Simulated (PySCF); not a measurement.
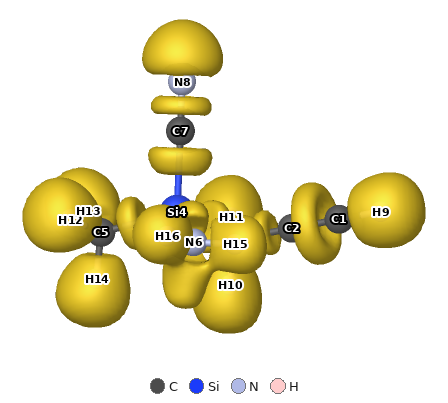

The picture shows: C5H8N2Si. Isosurface of the electron localisation function at 0.8 (yellow), seen from one side. Only the valence region is drawn (cores and ρ < 0.01 e/Å³ removed).

Geometry: GFN2-xTB.

These are results of CAM-B3LYP/def2-SVPD, SCF density, gas phase in PySCF 2.14.0, not measurements.

```yaml
atoms:
  - { symbol: C, position_ang: [3.1579, -0.5999, 0.2093] }
  - { symbol: C, position_ang: [2.0067, -0.9284, 0.2129] }
  - { symbol: C, position_ang: [0.6073, -1.2761, 0.2209] }
  - { symbol: Si, position_ang: [-0.4867, 0.2529, -0.1272] }
  - { symbol: C, position_ang: [-2.3438, -0.0678, 0.0701] }
  - { symbol: N, position_ang: [0.0163, 1.4700, 0.9789] }
  - { symbol: C, position_ang: [-0.2177, 0.7038, -1.9366] }
  - { symbol: N, position_ang: [-0.0624, 0.9945, -3.0340] }
  - { symbol: H, position_ang: [4.1749, -0.3447, 0.2050] }
  - { symbol: H, position_ang: [0.3549, -1.6935, 1.1978] }
  - { symbol: H, position_ang: [0.4314, -2.0538, -0.5250] }
  - { symbol: H, position_ang: [-2.9064, 0.8517, -0.0548] }
  - { symbol: H, position_ang: [-2.7075, -0.7737, -0.6703] }
  - { symbol: H, position_ang: [-2.5756, -0.4656, 1.0531] }
  - { symbol: H, position_ang: [0.9996, 1.5818, 1.1681] }
  - { symbol: H, position_ang: [-0.4563, 2.3579, 1.0205] }
```

Where are the electrons localised?

Answer. The surface consists of two regions between bonded C–C atoms (shared pairs), one region between bonded C–N atoms (shared pairs), three regions between bonded C–Si atoms (shared pairs), six regions around hydrogen nuclei, one lobe on N, pointing away from the bonds (lone pairs) and one joined region spread over several atoms (H, N), in which their bonds and any lone pairs are merged.

Values along some short contacts:
C–N (1.15 Å): the ELF peaks at about 0.90 between the atoms; a multiple bond. C–C (1.20 Å): the ELF peaks at about 0.85 between the atoms (a multiple bond).

Time and hardware: the TDDFT CAM-B3LYP/def2-SVPD run behind this (16 atoms in its input) took 2.1 min of wall time on one thread of Arm Neoverse N1, with a peak memory of 1.1 GiB. The host was shared with other jobs.
